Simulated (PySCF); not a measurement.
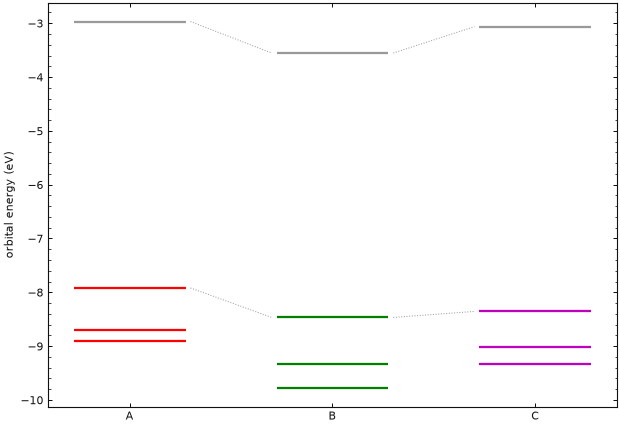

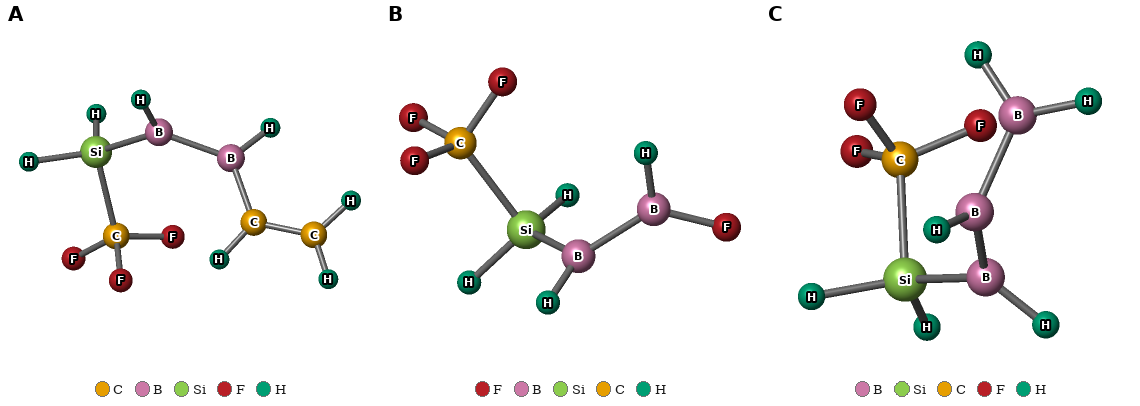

Related molecules: A is C₃H₇B₂F₃Si, SMILES C=CBB[SiH2]C(F)(F)F; B is CH₄B₂F₄Si, SMILES FBB[SiH2]C(F)(F)F; C is CH₆B₃F₃Si, SMILES BBB[SiH2]C(F)(F)F. Frontier orbital energies, B3LYP/def2-SVPD in PySCF, at a GFN2-xTB geometry (no frequency check); drawn are at most three filled levels and, in grey, the LUMO with any level within 0.03 eV of it; dotted lines join the HOMOs and the LUMOs.

Q: What does the change do to the frontier levels?

A: From A to B the HOMO falls by 0.55 eV and the LUMO falls by 0.59 eV, so the separation goes from 4.95 to 4.91 eV. From A to C the HOMO falls by 0.44 eV and the LUMO falls by 0.10 eV, so the separation goes from 4.95 to 5.29 eV.

Caveats, for all or some of the runs: one conformer of a flexible molecule; the tight-binding geometry is rougher than a DFT one and adds to the error.

Timing: 3 timed runs behind this (TDDFT B3LYP/def2-SVPD; inputs of 12 to 16 atoms) took 61 s to 1.7 min of wall time each, on one thread of Arm Neoverse N1. The hosts were shared with other jobs, which can slow a run.
